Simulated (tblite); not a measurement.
# C13H10BrN2 (charge +1): frequency calculation

C13H10BrN2, charge +1, SMILES C[n+]1c2ccccc2nc2cc(Br)ccc21, computed with GFN2-xTB harmonic vibrations, gas phase (tblite 0.8.0).

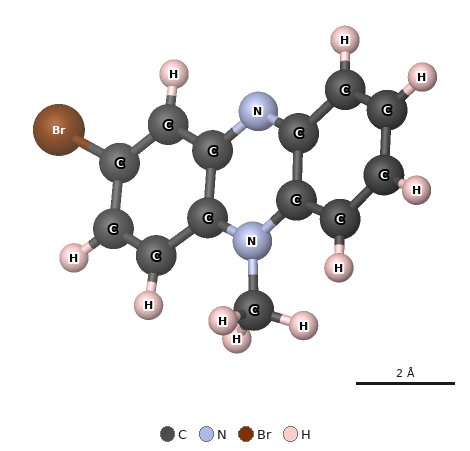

*The structure (ball-and-stick view, seen at a tilt).*

Bond lengths as drawn: Br–C 1.89 Å, C–C 1.36 to 1.44 Å, C–H 1.08 to 1.09 Å and C–N 1.32 to 1.45 Å.

## Summary

| quantity | value |
| --- | --- |
| outcome | converged |
| total energy | −1155.2928 eV |
| zero-point energy | 121.3600 kcal/mol |
| hardware | 1 CPU thread, shared host |
| wall time | 2.1 s |
| peak memory | 0.17 GiB |

## The input
```
{"job": {"kind": "ir", "xc": "GFN2-xTB", "basis": "xTB"}, "charge": 1, "multiplicity": 1}
C     -0.505715     2.307728    -0.603148
N     -0.222437     0.935162    -0.232244
C     -1.207690    -0.001029    -0.310715
C     -2.552174     0.295869    -0.598645
C     -3.479329    -0.711860    -0.683111
C     -3.126432    -2.063453    -0.496346
C     -1.838345    -2.393299    -0.201443
C     -0.850133    -1.382064    -0.087628
N      0.381779    -1.741203     0.217588
C      1.306870    -0.810497     0.388897
C      2.600406    -1.222047     0.780122
C      3.579200    -0.289473     0.986121
Br     5.316495    -0.802285     1.523158
C      3.297144     1.085127     0.814644
C      2.060000     1.513630     0.419672
C      1.022480     0.588075     0.180389
H     -1.263313     2.333955    -1.382034
H     -0.860252     2.873006     0.260760
H      0.387862     2.782001    -0.999628
H     -2.880896     1.314138    -0.725186
H     -4.508327    -0.462948    -0.892100
H     -3.884741    -2.826029    -0.577582
H     -1.519217    -3.408254    -0.029557
H      2.765209    -2.278539     0.917943
H      4.078427     1.804121     1.008059
H      1.890501     2.573735     0.329980
```

The first line tells a small driver script what to run in tblite; the rest is the geometry in Å.

Launch command:
```bash
OMP_NUM_THREADS=1 python <driver script> task.json out
```

## Log
```
mode    cm-1     km/mol
  1      47.3      0.09
  2      72.2      0.71
  3      81.7      0.41
  4     104.4      0.38
  5     133.9      0.71
  6     167.7      1.61
  7     226.1      0.73
  8     247.3      0.11
  9     288.6      1.50
 10     292.8      1.64
 11     362.9      1.25
 12     397.2      0.04
 13     431.2      0.68
 14     451.8      1.41
 15     467.0      0.99
 16     472.9      0.15
 17     510.6      0.95
 18     518.5      1.86
 19     538.8      1.64
 20     560.5      3.83
 21     591.1      4.75
 22     666.1      4.84
 23     700.7      0.99
 24     703.5      2.15
 25     745.1      0.10
 26     768.3     68.67
 27     810.7     33.12
 28     847.2      1.33
 29     858.7      8.29
 30     872.4      3.09
 31     873.0      0.76
 32     895.3     55.73
 33     918.6      0.27
 34     924.0      0.39
 35     935.9      0.10
 36    1044.3      5.52
 37    1057.9     18.79
 38    1069.2      9.27
 39    1077.6      3.57
 40    1096.1      0.95
 41    1139.7      0.35
 42    1161.6     16.41
 43    1188.4      6.26
 44    1213.9      0.75
 45    1229.1      2.86
 46    1280.4     20.68
 47    1284.9      8.71
 48    1313.2      8.89
 49    1322.6     23.31
 50    1346.9     58.68
 51    1382.3     62.69
 52    1394.4    151.49
 53    1397.4     28.19
 54    1431.1     39.10
 55    1435.6      0.49
 56    1452.7      8.15
 57    1480.0     15.72
 58    1497.3      4.85
 59    1508.0      9.54
 60    1519.6     10.35
 61    1564.8     79.39
 62    1591.6     23.65
 63    3001.4      0.21
 64    3055.9      0.91
 65    3067.4      0.15
 66    3103.6      1.55
 67    3104.3      2.85
 68    3111.7      2.53
 69    3118.8      2.02
 70    3119.7      4.70
 71    3120.0      0.52
 72    3124.8      5.72
```

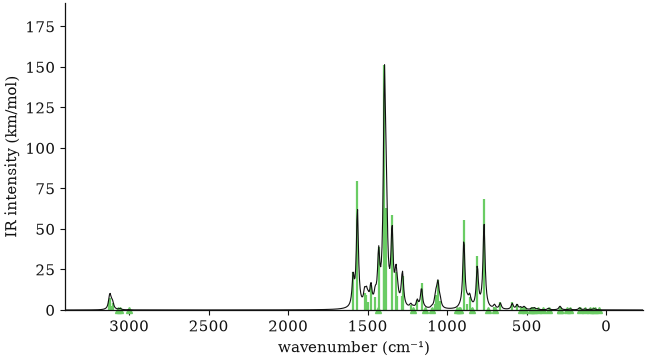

*Harmonic infrared spectrum, unscaled: sticks (degenerate modes added up, dark ones marked on the axis) with a Lorentzian envelope of 16 cm⁻¹ full width, scaled to the tallest stick.*

72 modes from 47 to 3125 cm⁻¹, none imaginary. The strongest line is at 1394 cm⁻¹ (151 km/mol).

Hardware used: one thread of Arm Neoverse V1. The machine was shared with other jobs.
